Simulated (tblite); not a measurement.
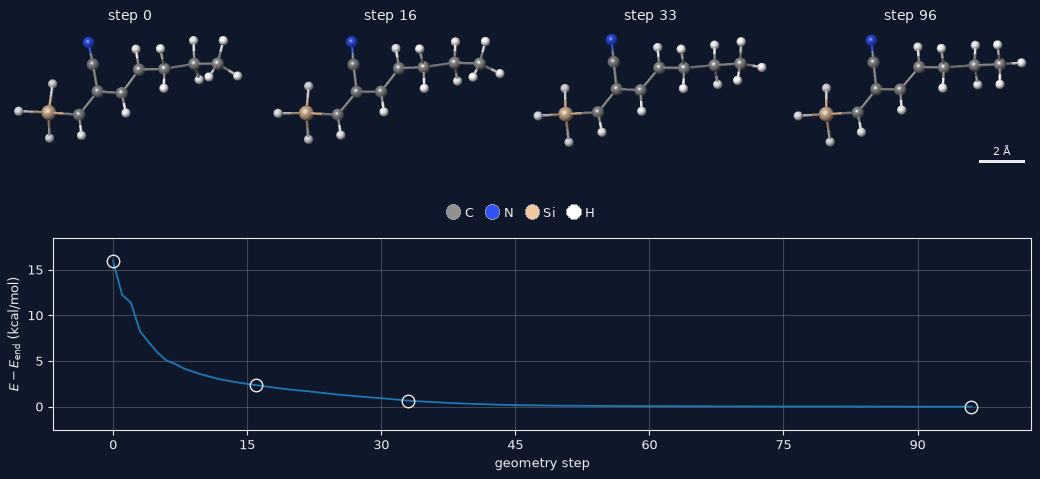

Frames of a relaxation of C8H13NSi, marked on the history of the run. The picture is a ball-and-stick view, seen at a tilt.

The calculation used GFN2-xTB geometry optimisation, gas phase in tblite. 

> Describe the path.

The largest move after the best rigid fit is that of an H atom, 0.64 Å. By element the largest moves are H 0.64 Å, C 0.17 Å, Si 0.16 Å, N 0.16 Å. Some distances before and after: C–Si 1.834 → 1.881 Å, C–C 1.453 → 1.418 Å, C–H 1.126 → 1.092 Å, C–C 1.490 → 1.523 Å. Among the angles between lasting bonds that change: C–C–H 122.9° → 115.3°, C–C–C 117.5° → 124.4°, C–C–Si 120.5° → 126.9°. Among other motions, groups turn about C–C by about 40°. The energy falls by 16.0 kcal/mol in 96 geometry steps. Cost: 0.81 s on 1 thread of Arm Neoverse V2, on a shared host. From step 0 to 16: an H atom moves most (0.27 Å), energy −13.6 kcal/mol. From step 16 to 33: an H atom moves most (0.30 Å), energy −1.70 kcal/mol. From step 33 to 96: an H atom moves most (0.27 Å), energy −0.67 kcal/mol.
